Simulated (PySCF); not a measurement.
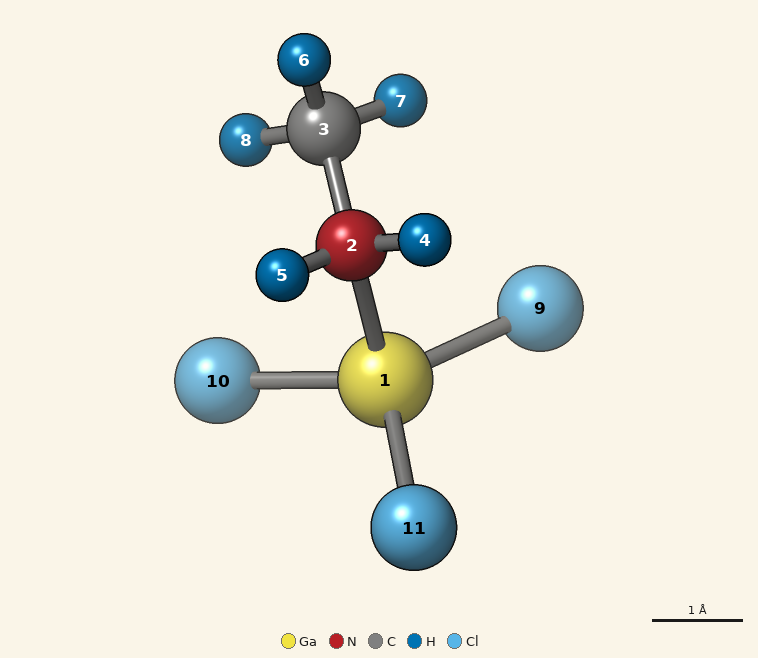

Orthographic view. Distant atoms are faded towards the background colour. Computed geometry: PBE0-D3(BJ)/def2-SVP optimisation. No frequency run is at hand to confirm it as a minimum.

List the bonded neighbours of every atom.

Ga1: N2, Cl9, Cl10, Cl11
N2: Ga1, C3, H4, H5
C3: N2, H6, H7, H8
H4: N2
H5: N2
H6: C3
H7: C3
H8: C3
Cl9: Ga1
Cl10: Ga1
Cl11: Ga1

The PBE0-D3(BJ)/def2-SVP geometry optimisation behind this (11 atoms in its input) needed 3.8 min of wall time on one thread of Intel Xeon at 2.5 GHz, with a peak memory of 0.53 GiB. The host was shared with other jobs.
